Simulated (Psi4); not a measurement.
**Run report: AlHOF$_{2}$, property calculation**

- system: AlHOF$_{2}$, SMILES [OH][Al]([F])[F]
- method: LC-BOP/pcseg-2, UKS, IEF-PCM solvent acetone (Psi4 1.11)

The run did not end well. The geometry comes from this level: PBE0-D4/def2-TZVP.

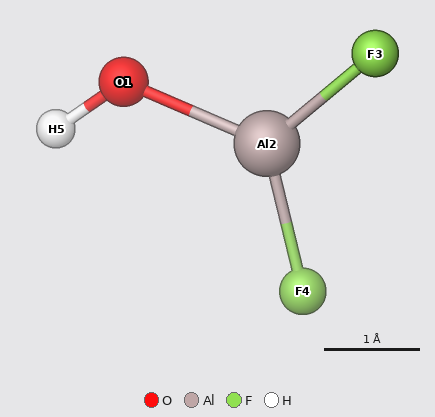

Figure 1. The input geometry (ball-and-stick view, seen at a tilt; atoms are numbered from 1 in the order of the input). Sticks mark near contacts.

## The input (calc.py)
```python
import psi4

psi4.set_memory('1600 MB')
psi4.set_num_threads(1)
psi4.set_output_file('alf2ho.out', False)

with open('alf2ho.xyz') as f:
    atoms = ''.join(f.readlines()[2:])
m = psi4.geometry('0 1\n' + atoms + 'symmetry c1')

psi4.set_options({
    'reference': 'uks',
    'scf_type': 'df',
    'basis_guess': True,
    'pcm': True,
})
psi4.pcm_helper("""
  Units = Angstrom
  Medium {
    SolverType = IEFPCM
    Solvent = Acetone
  }
  Cavity {
    Type = GePol
    RadiiSet = UFF
    Scaling = False
    Area = 0.3
    Mode = Implicit
  }
""")

e, wfn = psi4.energy("lc-bop/pcseg-2", return_wfn=True)
psi4.oeprop(wfn, "LOWDIN_CHARGES", "DIPOLE", "MULTIPOLE(3)", title="LC-BOP")
print(f'lc-bop/pcseg-2 energy: {e:.10f} Eh')
for k, v in sorted(psi4.core.scalar_variables().items()):
    print(f'{k:45s} {v:18.10f}')
```

## File alf2ho.xyz
```
5
AlF2HO
O      0.004500     1.227000     0.002400
Al     0.185700    -0.435200     0.092100
F      1.487400    -1.050600     0.862600
F     -0.897900    -1.471800    -0.566700
H     -0.729900     1.657100    -0.431800
```

Hardware: 1 thread of AMD EPYC (Zen 5), 192 GiB of memory available, shared host.

Launched with:
```bash
python calc.py
```

## The program's output
```
Psi4 1.11 release

  PCM or DDX continuum solvation does not make use of molecular symmetry: further calculations in C1 point group.

  //>>>>>>>>>>>>>>>>>>>>>>>>>>>>>>>>>>>//
  //      Guess SCF, pcseg-0 Basis     //
  //<<<<<<<<<<<<<<<<<<<<<<<<<<<<<<<<<<<//

   => Loading Basis Set <=

    Name: PCSEG-0
    Role: ORBITAL
    Keyword: BASIS

         ---------------------------------------------------------
                           SCF Castup computation
         ---------------------------------------------------------
                                   SCF
                              UKS Reference
                        1 Threads,   1525 MiB Core
         ---------------------------------------------------------

  ==> Geometry <==

    Molecular point group: c1
    Full point group: C1

    Geometry (in Angstrom), charge = 0, multiplicity = 1:

       Center              X                  Y                   Z               Mass
    ------------   -----------------  -----------------  -----------------  -----------------
         O           -0.185133939190     1.695011747312    -0.091644085742    15.994914619570
         AL          -0.003933939190     0.032811747312    -0.001944085742    26.981538530000
         F            1.297766060810    -0.582588252688     0.768555914258    18.998403162730
         F           -1.087533939190    -1.003788252688    -0.660744085742    18.998403162730
         H           -0.919533939190     2.125111747312    -0.525844085742     1.007825032230

  Running in c1 symmetry.

  Rotational constants: A =      0.22289  B =      0.22096  C =      0.11096 [cm^-1]
  Rotational constants: A =   6682.14406  B =   6624.29399  C =   3326.54664 [MHz]
  Nuclear repulsion =  160.477498767309982

  Charge       = 0
  Multiplicity = 1
  Electrons    = 40
  Nalpha       = 20
  Nbeta        = 20

  ==> Algorithm <==

  SCF Algorithm Type is DF.
  DIIS enabled.
  MOM disabled.
  Fractional occupation disabled.
  Guess Type is SAD.
  Energy threshold   = 1.00e-06
  Density threshold  = 1.00e-06
  Integral threshold = 1.00e-12

  ==> Primary Basis <==

  Basis Set: PCSEG-0
    Blend: PCSEG-0
    Number of shells: 24
    Number of basis functions: 42
    Number of Cartesian functions: 42
    Spherical Harmonics?: true
    Max angular momentum: 1

  ==> DFT Potential <==

   => LibXC <=

    Version 7.1.2

   => Composite Functional: LC-BOP <=

    LC-BOP GGA Exchange-Correlation Functional

    Deriv               =              1
    GGA                 =           TRUE
    Meta                =          FALSE

    Exchange Hybrid     =          FALSE
    MP2 Hybrid          =          FALSE

   => Exchange Functionals <=

    1.0000   Short-range recipe for B88 functional - erf [omega = 0.4700]

   => Exact (HF) Exchange <=

    1.0000            HF,LR [omega = 0.4700]

   => Correlation Functionals <=

    1.0000   one-parameter progressive functional (B88 version)

   => LibXC Density Thresholds  <==

    XC_HYB_GGA_XC_LC_BOP:  1.00E-14

   => Molecular Quadrature <=

    Radial Scheme          =       TREUTLER
    Pruning Scheme         =           NONE
    Nuclear Scheme         =       TREUTLER

    Blocking Scheme        =         OCTREE
    BS radius alpha        =              1
    Pruning alpha          =              1
    Radial Points          =             75
    Spherical Points       =            302
    Total Points           =         109236
    Total Blocks           =            878
    Max Points             =            255
    Max Functions          =             40
    Weights Tolerance      =       1.00E-15

   => Loading Basis Set <=

    Name: (PCSEG-0 AUX)
    Role: JKFIT
    Keyword: DF_BASIS_SCF

  ==> Integral Setup <==

  DFHelper Memory: AOs need 0.016 GiB; user supplied 1.021 GiB.
  SCF_SUBTYPE=INCORE selected. In-core MEM_DF algorithm will be used.
  Using in-core AOs.

  ==> MemDFJK: Density-Fitted J/K Matrices <==

    J tasked:                   Yes
    K tasked:                    No
    wK tasked:                  Yes
    Omega:                4.700E-01
    Memory [MiB]:              1045
    Algorithm:                 Core
    Schwarz Cutoff:           1E-12
    Mask sparsity (%):       3.8549
    Fitting Condition:        1E-10

   => Auxiliary Basis Set <=

  Basis Set: (PCSEG-0 AUX)
    Blend: DEF2-UNIVERSAL-JKFIT
    Number of shells: 119
    Number of basis functions: 377
    Number of Cartesian functions: 454
    Spherical Harmonics?: true
    Max angular momentum: 4

  Cached 100.0% of DFT collocation blocks in 0.097 [GiB].

  Minimum eigenvalue in the overlap matrix is 6.6464285281E-02.
  Reciprocal condition number of the overlap matrix is 1.8788262788E-02.
    Using symmetric orthogonalization.

  ==> Pre-Iterations <==

  SCF Guess: Superposition of Atomic Densities via on-the-fly atomic UHF (no occupation information).

   -------------------------
    Irrep   Nso     Nmo
   -------------------------
     A         42      42
   -------------------------
    Total      42      42
   -------------------------

  ==> Iterations <==

                           Total Energy        Delta E     RMS |[F,P]|
```

## Standard output
```
Traceback (most recent call last):
  [frames left out]
AttributeError: 'NoneType' object has no attribute 'compute_PCM_terms'
```

## What the run reported

| quantity | value |
| --- | --- |
| outcome | ended with an error |
| wall time | 1.6 s |
| peak memory | 0.29 GiB |

Settings chosen away from the usual ones: basis_guess set to true. The run ended with an error: “AttributeError: 'NoneType' object has no attribute 'compute_PCM_terms'”
